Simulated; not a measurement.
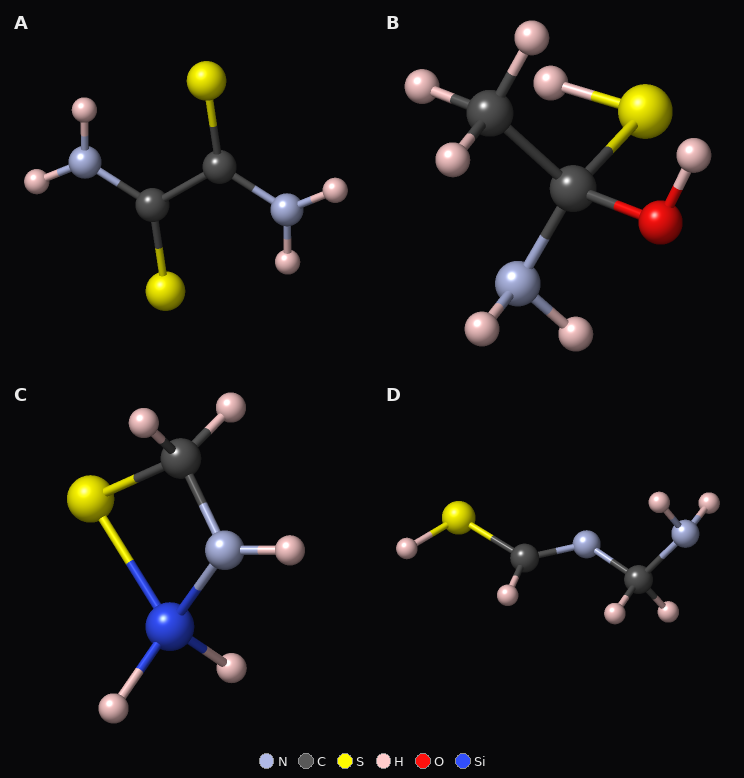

```sh
dft run in.yaml --threads 4 --pin off --events-out ev --progress --plain --max-ram 10444MiB
```

```yaml
crystal:
  periodic: [false, false, false]
  atoms:
    - {symbol: N, position_ang: [-0.347846, -1.722220, -0.181925]}
    - {symbol: C, position_ang: [0.400081, -0.634817, -0.137005]}
    - {symbol: S, position_ang: [2.036405, -0.606419, -0.348305]}
    - {symbol: C, position_ang: [-0.400159, 0.634890, 0.136422]}
    - {symbol: N, position_ang: [0.347864, 1.722196, 0.182080]}
    - {symbol: S, position_ang: [-2.036395, 0.606403, 0.348383]}
    - {symbol: H, position_ang: [0.075700, -2.616577, -0.355678]}
    - {symbol: H, position_ang: [-1.347325, -1.611399, -0.035925]}
    - {symbol: H, position_ang: [-0.075609, 2.616479, 0.356391]}
    - {symbol: H, position_ang: [1.347275, 1.611444, 0.035565]}
basis:
  gaussian: {orbitals: def2-TZVPP}
correlation: {method: ccsd_t}
output: {orbitals: {seedname: orbitals}}
```

> Which panel shows the molecule in this file?

A. The file holds C2H4N2S2, `NC(=S)C(N)=S`.

Time and hardware: 4 timed runs behind this (inputs of 9 to 12 atoms) needed 8 s to 4.2 min of wall time each, on 2 to 4 threads of Arm Neoverse V1 or Arm Neoverse V2. Of these: CCSD(T)/def2-TZVPP single point, 4.2 min on 4 threads. The hosts were shared with other jobs. The program was a development build.
